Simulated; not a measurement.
**Molecular dynamics of C₂H₆O (part 3 of 3)**

The same run, continued: C₂H₆O (disordered cell, 36 atoms in the cell); DFT PBE-D3(BJ), scalar-relativistic, plane waves, PAW, no spin polarisation; cutoff 420 eV, 1×1×1 k-mesh, Fermi–Dirac smearing of 0.02 eV. It belongs to a series of runs on one base structure; here: dynamics from the last frame of the run before.

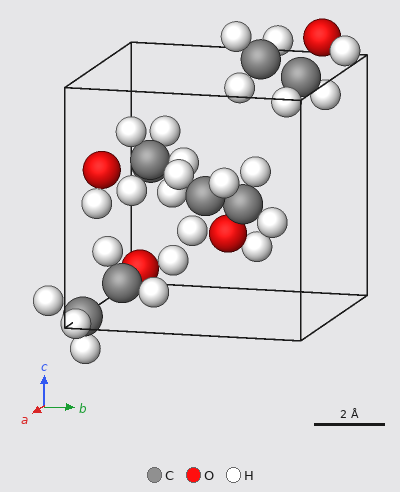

Figure 1. The geometry at step 300 of the log (spheres-only view of the cell of the calculation, seen slightly off an axis).

**Trajectory as extended XYZ, continued**
```
36
Lattice="7.0419 0.0000 0.0000 0.0000 7.0419 0.0000 0.0000 0.0000 7.0419" Properties=species:S:1:pos:R:3:forces:R:3 step=200 time_fs=100.0 energy=-4661.95556 temperature=351.4
C     4.4993   -0.4788    7.1391   -2.2270   0.9176  -0.8294
C     4.2898    0.7817    7.9318   -0.9973  -1.2494  -1.0582
O     2.9391    1.1764    7.7644   -0.6449   2.3523   1.3091
H     2.9427    2.1051    8.2498   -0.4915  -1.7519  -0.9548
H     4.5049    0.5745    8.9471    0.2500  -0.3747   1.6147
H     4.8896    1.6011    7.6750    1.4242   1.3002  -0.8424
H     5.4422   -0.8469    7.2868    2.5330  -0.7643   0.0010
H     3.8398   -1.2282    7.5250   -0.6186  -0.7173   0.6236
H     4.1851   -0.4461    6.0745    0.5844   0.4840   0.1882
C     5.0323    3.6087    3.4792   -1.2543   0.3028  -1.1501
C     3.7566    4.4276    3.1585    0.8493  -0.7074  -1.5230
O     3.1934    3.8140    1.9144   -1.0515   0.8509   0.2566
H     2.3166    4.2687    1.7262    1.1641  -0.4560   0.2949
H     2.9915    4.3491    3.9035   -0.5358   0.1310   0.8372
H     4.0110    5.4945    2.9327   -0.1345  -0.5771   0.2341
H     5.6860    4.2193    4.0695    0.3480   0.1795   0.8477
H     4.7829    2.6033    3.9166    0.4163   0.8293  -0.4294
H     5.5527    3.5741    2.4944   -0.1358  -0.6334   0.4622
C     1.5129    0.8232    4.4058    2.7851  -0.1620   1.3405
C     0.4135    0.5506    3.4476   -0.9082   1.7459   0.1883
O     0.0316   -0.8005    3.3713    0.3993  -0.9353  -1.9611
H     0.2745   -1.0231    2.3879   -0.5588   0.0668   1.7270
H    -0.4885    1.2197    3.7508    1.0308  -0.8818  -0.7539
H     0.8582    0.8635    2.4892   -0.6803   0.2504  -0.2237
H     1.9751    1.8732    4.2828   -0.6451  -1.3322  -0.0260
H     1.2870    0.7228    5.4913   -0.1913   0.1396  -0.5619
H     2.3587    0.0364    4.2339   -1.0295   1.3066   0.1344
C    -0.0758    4.0931   -0.2919    1.0856  -0.5868   0.3386
C     0.7183    5.4065   -0.4763   -1.0936  -1.2722  -1.4525
O     0.8723    6.1466    0.7120    0.5977  -0.4906   0.5734
H     1.6122    6.7760    0.6092    0.2019   0.4775   0.1196
H     1.6428    5.1560   -1.0813   -0.3794   0.5078   0.9074
H     0.0502    5.9646   -1.1450    0.2892   0.3713  -0.2739
H    -0.2000    3.6823   -1.3173   -0.5726   0.3614   0.4629
H     0.5334    3.2677    0.1665   -0.3719   0.6497   0.2567
H    -1.0205    4.2553    0.2889    0.5627  -0.3324  -0.6779
36
Lattice="7.0419 0.0000 0.0000 0.0000 7.0419 0.0000 0.0000 0.0000 7.0419" Properties=species:S:1:pos:R:3:forces:R:3 step=233 time_fs=116.5 energy=-4662.15301 temperature=393.8
C     4.5418   -0.3914    7.0788    1.8240   0.3451   0.6668
C     4.3111    0.8350    7.9508    0.0702   0.1146   0.2201
O     2.8900    1.1158    7.8120    0.2525   0.1894   0.3773
H     2.6535    1.7928    8.4747    0.2484   0.2557  -0.0946
H     4.5605    0.5716    9.0392   -0.1509   0.6260  -1.1387
H     4.9534    1.7245    7.5595   -0.9596  -1.0709   0.7607
H     5.6980   -0.4841    7.0083   -1.9795  -0.2997   0.1675
H     4.0358   -1.2824    7.5656    0.5901   0.7052  -0.9367
H     4.1865   -0.0985    6.0819   -0.1999  -0.6098  -0.0866
C     4.9742    3.6339    3.5102    0.5265   0.7695   0.8979
C     3.7143    4.3606    3.1603   -0.3413   0.4900   1.3750
O     3.1398    3.7821    2.0128   -2.1672   0.5061  -0.5463
H     2.2907    4.3150    1.8986    1.1027  -0.8054  -0.2844
H     2.9939    4.3790    4.0444    0.4808  -0.2380  -0.6936
H     3.9180    5.4119    2.9690    0.2552   0.5402  -0.1880
H     5.6262    4.3005    4.1378   -0.3261  -0.4609  -0.6917
H     4.7408    2.7750    4.1152   -0.0699  -0.7749   0.2609
H     5.4918    3.3102    2.6091    0.2768   0.0519  -0.1553
C     1.6800    0.9194    4.3358   -2.8557  -0.8189  -1.3691
C     0.3306    0.6026    3.4441    1.5913  -1.0617   1.1541
O     0.0282   -0.8643    3.3354    0.7314   1.5079  -1.4149
H     0.1934   -1.0711    2.3386   -0.1284   0.3813   1.5090
H    -0.4973    1.0977    3.9412   -0.4855   0.0160   0.1023
H     0.4511    1.0396    2.4423    0.0109  -0.1109   0.0545
H     1.9092    1.9532    4.2260    0.4725   1.0514  -0.3698
H     1.5286    0.7634    5.3885   -0.2260  -0.2972   0.5504
H     2.4317    0.2656    3.9679    1.0856  -0.4648  -0.3152
C     0.0337    4.0658   -0.2623   -0.6772   1.3592  -0.8002
C     0.6732    5.3883   -0.6005    1.2983   0.7811   0.8493
O     0.9030    6.0655    0.6971   -0.8057  -0.5778  -0.1294
H     1.4240    6.8776    0.5772    0.5523   0.2102  -0.0869
H     1.6850    5.3056   -1.0074    0.1228  -0.5100  -0.3855
H     0.1579    6.0679   -1.2942   -0.4778  -0.3807   0.1682
H    -0.2796    3.5578   -1.1711    0.5950  -0.6614  -0.1511
H     0.6534    3.5561    0.4533    0.3037  -0.8065   0.0560
H    -0.9194    4.3003    0.1846   -0.5403   0.0487   0.6679
36
Lattice="7.0419 0.0000 0.0000 0.0000 7.0419 0.0000 0.0000 0.0000 7.0419" Properties=species:S:1:pos:R:3:forces:R:3 step=267 time_fs=133.5 energy=-4662.05973 temperature=374.1
C     4.6433   -0.2716    7.0022   -1.6985   0.8708  -0.4911
C     4.2412    0.8578    7.9439   -0.3510  -0.5950  -1.1552
O     2.8279    1.0910    7.9251    0.1900  -2.4700  -1.1718
H     2.6979    1.9141    8.3459   -0.4008   2.1053   1.1587
H     4.5753    0.7262    8.9517    0.4153  -0.4281   0.9730
H     4.7143    1.7238    7.5580    0.6928   1.4191  -0.3337
H     5.6737   -0.3108    6.8067    1.6195   0.1336   0.2713
H     4.3247   -1.2259    7.3530   -0.3695  -1.0617   0.3489
H     4.2136   -0.1083    5.9900   -0.2261   0.0196   0.3991
C     4.9482    3.6288    3.5950   -0.3350  -2.2040  -0.0330
C     3.6731    4.3708    3.2139    0.3982   0.4413  -0.8943
O     2.9818    3.7285    2.0751    0.5253  -0.0477   0.6040
H     2.3620    4.3220    1.6037    0.2092   0.3469   0.5686
H     3.0329    4.4486    4.0858   -0.6462  -0.1396   0.2728
H     3.9543    5.4265    2.9628   -0.1774  -0.5766  -0.1931
H     5.6286    4.2400    4.1509    0.4336   0.8045   0.2667
H     4.8292    2.6919    4.2417   -0.4758   1.0252  -0.6134
H     5.4917    3.2243    2.7232   -0.1003   0.4404  -0.0932
C     1.6485    0.9367    4.0984    2.9709   1.5501   1.4033
C     0.3667    0.5634    3.5608   -3.6992   1.1545  -1.6982
O     0.1003   -0.7636    3.3168   -0.6454  -1.7031   2.3119
H     0.3583   -1.0232    2.4640    0.8319  -0.5825  -2.5447
H    -0.5522    0.8449    4.1733    1.2516   0.3065   0.2798
H     0.1078    1.1429    2.6411    0.4925  -0.0388  -0.0642
H     1.7511    2.0604    3.9507   -0.0948  -0.9109   0.4794
H     1.6450    0.7203    5.2059    0.6073   0.1911  -0.9062
H     2.6229    0.5566    3.5828   -1.7529   0.0650   0.7292
C     0.1027    4.0661   -0.2416   -0.1901  -2.8690  -0.0574
C     0.7282    5.3591   -0.6165    0.6235   0.1201  -0.4858
O     0.9288    5.9858    0.6385    1.1350   0.9785   1.0213
H     1.6698    6.6577    0.6792   -0.5681  -0.1342  -0.4545
H     1.6941    5.2290   -1.2046   -0.8036  -0.0159   0.6431
H     0.0720    5.9654   -1.2441   -0.0874   0.1316  -0.2331
H    -0.0056    3.3029   -1.0757    0.2989   0.8761   0.5613
H     0.7561    3.5829    0.5372   -0.3649   0.1243  -0.6180
H    -0.8969    4.0738    0.2410    0.2912   0.6728  -0.2517
36
Lattice="7.0419 0.0000 0.0000 0.0000 7.0419 0.0000 0.0000 0.0000 7.0419" Properties=species:S:1:pos:R:3:forces:R:3 step=300 time_fs=150.0 energy=-4662.23928 temperature=412.8
C     4.6560   -0.1359    6.9209    1.8938  -1.5386   0.1866
C     4.2049    0.9144    7.8732    0.0959   1.1087   1.9074
O     2.7754    1.0417    8.0379    0.1972   0.5294  -0.4836
H     2.6226    1.9891    8.2994    0.1188  -0.6182   0.0561
H     4.6617    0.6088    8.8728   -0.4515   0.2650  -0.6071
H     4.6102    1.9725    7.7390   -0.1827  -1.1221  -0.5247
H     5.8104   -0.0158    6.9378   -1.6603  -0.2852  -0.4318
H     4.4908   -1.2114    7.2976    0.0179   1.3274  -0.0776
H     4.2574   -0.1708    5.9036    0.0372   0.5847  -0.2154
C     4.8796    3.5901    3.6478    0.2254   2.2834  -1.1541
C     3.6399    4.3628    3.2162   -0.8191  -0.6024   0.5057
O     2.8648    3.6961    2.1761    0.9487  -1.0103   0.4180
H     2.4816    4.4512    1.7609   -1.1527   0.9179  -1.1229
H     2.8875    4.5225    4.0342    0.7684   0.1225  -0.0693
H     3.9180    5.3138    2.7834    0.3294   0.6632   0.1242
H     5.5265    4.3286    4.1914   -0.4017  -0.7941  -0.0224
H     4.6232    2.7218    4.1865   -0.0712  -1.1868   0.8722
H     5.4410    3.3562    2.7289    0.0154  -0.2473   0.1776
C     1.7380    1.0535    3.9804   -1.7593  -0.4005  -0.9394
C     0.2203    0.6436    3.5875    2.6763  -1.1043   0.0536
O     0.1762   -0.8301    3.2914   -0.1053   1.9185   0.3844
H     0.5207   -0.8833    2.3671   -0.1741  -0.2255   0.1053
H    -0.4251    0.8896    4.4077   -0.7602  -0.2159   0.5093
H    -0.0799    1.2023    2.6962   -0.0531   0.0843  -0.0638
H     1.9593    2.1141    3.9955   -0.3953   0.5354   0.0910
H     2.1496    0.6021    4.8590   -0.2679  -0.4386   0.9570
H     2.3121    0.6670    3.1699    0.6720  -0.3314  -0.7833
C     0.1605    3.9121   -0.2634    0.1192   1.2650   0.3485
C     0.7776    5.2860   -0.5932   -0.0812  -1.0119   0.4371
O     1.0549    5.9988    0.6545    0.1962   0.1934  -1.1900
H     1.5660    6.8198    0.4043   -0.1346  -0.4088   0.6150
H     1.7150    5.1197   -1.1566   -0.1237   0.3548   0.0340
H     0.0238    5.8031   -1.2264    0.6089   0.1545   0.1929
H     0.1749    3.2844   -1.1298   -0.4543  -0.3032  -0.9266
H     0.6930    3.3266    0.4728    0.4248   0.0714   0.6503
H    -0.8405    4.1403    0.1074   -0.2974  -0.5342  -0.0143
36
Lattice="7.0419 0.0000 0.0000 0.0000 7.0419 0.0000 0.0000 0.0000 7.0419" Properties=species:S:1:pos:R:3:forces:R:3 step=333 time_fs=166.5 energy=-4662.09559 temperature=381.6
C     4.6870   -0.0351    6.8428   -2.4968   2.0124   0.8425
C     4.1910    1.0037    7.9014    0.2708  -0.5280  -0.5031
O     2.7531    1.0085    8.0567    0.3493   1.6810   0.4827
H     2.5782    1.8575    8.6262    0.3116  -1.3455  -1.2806
H     4.6558    0.8873    8.8963    0.0680  -0.0965  -0.1582
H     4.4844    1.9573    7.4607    0.1535   0.5403   0.2506
H     5.7306    0.0624    6.7697    1.4784   0.0971  -0.3702
H     4.3965   -1.0212    7.0941   -0.2666  -1.3690   0.3155
H     4.1342    0.3009    5.9496    0.5146  -0.4375  -0.3212
C     4.7863    3.5619    3.6390   -1.5662  -0.8812   0.5379
C     3.5671    4.4052    3.2118    1.6765   0.1027  -0.7918
O     2.7808    3.6843    2.2545    0.0256  -0.0352  -0.0145
H     2.1543    4.3065    1.8549   -0.1249   0.3235  -0.0945
H     3.0113    4.6358    4.1170   -0.5059   0.1709   0.2079
H     3.9646    5.3693    2.7674   -0.5259  -0.6386   0.2673
H     5.2935    4.1749    4.3689    0.5005   0.1639   0.4261
H     4.3682    2.6321    4.1835    0.8900   1.0036  -0.8605
H     5.5016    3.3063    2.8383   -0.3880  -0.0311   0.1074
C     1.6696    1.0828    3.8160    1.6476  -0.6942   0.6751
C     0.2883    0.5993    3.6244   -1.3802   1.2091   0.7660
O     0.2407   -0.7379    3.3112   -0.0050  -2.1844  -2.5296
H     0.4658   -0.9039    2.3014   -0.3073   0.5326   1.9520
H    -0.2062    0.6780    4.6624   -0.0820   0.2530  -1.3987
H    -0.2186    1.2594    2.8369    0.0555  -0.6070   0.9413
H     1.6035    2.1260    4.2031    0.6246  -0.2912  -0.6883
H     2.1126    0.4576    4.6549   -0.1826   0.5885  -0.7503
H     2.2603    0.8314    2.8629   -0.5998   0.8272   1.7186
C     0.2041    3.8056   -0.2778    0.5570   0.6598  -0.6827
C     0.8506    5.1889   -0.5301    0.6037  -0.0480  -0.3090
O     1.1745    5.9620    0.6364   -1.0353  -1.3438   1.0217
H     1.6493    6.7836    0.4431    0.5033   0.4833  -0.1211
H     1.8126    4.9997   -1.0437   -0.1380  -0.0678  -0.1407
H     0.2579    5.8151   -1.1981   -0.3274  -0.1213  -0.2630
H     0.2222    3.3491   -1.3193   -0.1570   0.0852   1.2119
H     0.8649    3.2273    0.4130   -0.6069   0.0592  -0.4347
H    -0.8442    3.8666    0.0815    0.4656  -0.0730  -0.0119
36
Lattice="7.0419 0.0000 0.0000 0.0000 7.0419 0.0000 0.0000 0.0000 7.0419" Properties=species:S:1:pos:R:3:forces:R:3 step=367 time_fs=183.5 energy=-4662.14489 temperature=392.4
C     4.5941    0.1485    6.8018    2.2635  -2.1516  -0.1255
C     4.2089    1.1227    7.8602    0.9314  -0.0746  -0.5741
O     2.8191    1.0077    7.9997   -0.6942   0.4691  -0.0676
H     2.5122    1.8637    8.3437   -0.1659   0.2222   0.2212
H     4.7261    0.7743    8.7785   -0.0532   0.5788   0.0657
H     4.5283    2.1509    7.5500   -0.2584  -0.3659   0.4895
H     5.7302    0.1240    6.6582   -1.0784  -0.0080   0.5431
H     4.3180   -0.9180    7.1770    0.2436   1.3800  -0.8975
H     4.2740    0.3487    5.7794   -0.7727   0.0129  -0.0256
C     4.6430    3.5530    3.6784    1.9077   0.4133  -1.2417
C     3.5424    4.4378    3.2006   -1.4487   0.3264   1.2489
O     2.6819    3.6924    2.3022   -0.4170   0.7092  -0.5003
H     1.9564    4.2845    1.9287    1.1421  -0.2647   0.5765
H     2.9330    4.8152    4.0635    0.0962  -0.2790  -0.3757
H     3.9476    5.3403    2.7559    0.2227   0.3469  -0.5860
H     5.3105    3.8573    4.5059   -0.4318   0.7171  -0.3934
H     4.3511    2.5903    3.9538   -1.1644  -1.7993   0.5528
H     5.2848    3.3709    2.7869    0.1491   0.0777   0.4287
C     1.6964    1.1441    3.8228   -2.7854   0.9596   3.1100
C     0.2498    0.6182    3.7148    0.8982  -1.5685  -1.4017
O     0.2474   -0.8032    3.2726   -0.1973   0.8620   1.1292
H     0.5389   -0.8298    2.3520    0.1154  -0.0456  -0.6467
H    -0.3781    0.5879    4.5854    0.1742   0.2042   1.1284
H    -0.3589    1.1534    3.0047   -0.1212   0.6959  -0.6850
H     1.7608    2.2005    4.1434   -0.3637  -0.1766   0.0522
H     2.2033    0.5805    4.5707    0.5740  -0.6898   0.7639
H     2.2251    1.1169    2.9628    1.3422  -0.5298  -2.8155
C     0.2992    3.7964   -0.2882   -0.4833  -0.2946   1.2838
C     0.9832    5.0819   -0.5499    0.3362   1.9030  -0.9869
O     1.2149    5.8104    0.6881   -0.4844  -1.1518   0.2749
H     1.9507    6.4411    0.6683    0.3239   0.5169  -0.4637
H     1.9459    4.9625   -1.1410   -0.7248  -0.0940   0.7226
H     0.3325    5.7315   -1.2005    0.4175  -0.4449   0.3221
H     0.0627    3.2866   -1.1824    0.1129  -0.7241  -1.3907
H     0.8738    3.1397    0.3560    0.4419  -0.3826   0.0765
H    -0.6781    3.8560    0.2076   -0.0479   0.6503   0.1877
36
Lattice="7.0419 0.0000 0.0000 0.0000 7.0419 0.0000 0.0000 0.0000 7.0419" Properties=species:S:1:pos:R:3:forces:R:3 step=400 time_fs=200.0 energy=-4662.08614 temperature=379.8
C     4.6538    0.2307    6.7109   -0.4583   1.0707  -0.8761
C     4.2822    1.2160    7.7967   -0.6068  -0.0947   0.9212
O     2.8207    1.0818    7.9175    1.3469  -1.9911  -0.8037
H     2.4922    1.9151    8.1747   -0.7067   2.1140   0.8668
H     4.7538    0.9918    8.7992   -0.3311  -0.1432  -0.7365
H     4.4849    2.2929    7.6353    0.1827  -0.3466  -0.4777
H     5.6940    0.0848    6.4867    0.8473   0.2202   0.1657
H     4.2583   -0.7333    6.9415   -0.4062  -1.0202   0.4844
H     4.1603    0.5214    5.7575    0.2427   0.0144   0.3244
C     4.5543    3.4945    3.6490   -1.3197  -0.3283   1.5857
C     3.4684    4.4598    3.2096    0.5254   0.0890  -1.7858
O     2.6008    3.7548    2.3330   -1.0978   0.6840  -1.0155
H     2.0991    4.4845    1.8525    0.2158  -0.9191   0.1933
H     2.8698    4.8974    4.0100    0.1032  -0.0684   0.5863
H     3.8666    5.3319    2.6046    0.2039  -0.4851   0.7408
H     4.9721    4.0346    4.4954    0.7486  -0.2854   0.4460
H     4.0557    2.5262    4.0500    0.8544   1.3615  -0.6435
H     5.3424    3.2685    2.9340   -0.0689   0.0281  -0.2896
C     1.6251    1.1632    3.9813    2.4277  -1.0923  -2.6044
C     0.2602    0.5363    3.7183   -1.0674   1.8020   1.1919
O     0.2303   -0.8086    3.2818   -0.6045   0.4275   2.3986
H     0.4730   -0.8519    2.3787    0.5566  -0.1653  -2.0795
H    -0.2755    0.6418    4.7185    0.1213  -0.7023  -0.9112
H    -0.3520    1.2592    3.0649    0.7339  -0.9625   0.3192
H     1.6090    2.2491    4.1155   -0.3217  -0.0525   0.4494
H     2.2741    0.6288    4.7550   -1.0139   0.6434  -0.7206
H     2.2433    1.1033    2.9432   -1.1282  -0.1409   2.3099
C     0.3635    3.7448   -0.2760   -0.4356  -0.6452  -1.4038
C     1.1032    5.0606   -0.5818   -0.3965  -1.9574   1.3630
O     1.2686    5.6089    0.7592    0.8141   2.1539  -0.9722
H     1.7885    6.4677    0.6079   -0.4414  -0.7849   0.6660
H     2.0874    4.8449   -0.9567    0.7008   0.0036  -0.5857
H     0.5483    5.6871   -1.2700   -0.2232   0.4317  -0.0432
H    -0.0239    3.1811   -1.2056    0.4957   0.9586   1.1737
H     0.9717    3.0089    0.2985   -0.1867   0.5715  -0.2582
H    -0.4777    4.0697    0.3448   -0.3066  -0.3890   0.0208
```

**Results in brief**

| quantity | value |
| --- | --- |
| outcome | finished |
| mean temperature over the second half | 370 K |
| trajectory | 400 steps, 200 fs |
| ensemble | nve |
| temperature in the input | 400.0 K |
| time step | 0.5 fs |
| electrons treated | 80 |
| potential energy (free energy of the electrons) (last step) | −4662.0861 eV |
| Fermi energy (last step) | 0.958 eV |
| largest force (length of the vector) (last step) | 3.724 eV/Å |
| hardware | 1 thread of Intel Xeon (Sapphire Rapids), 16 GiB of memory available, shared host |
| wall time | 7 min |
| peak memory | 0.46 GiB |

**Remarks**

The input asks for low accuracy. The k-point mesh may be coarse for a cell of this size, so the results may not be converged. So short a trajectory is not equilibrated.
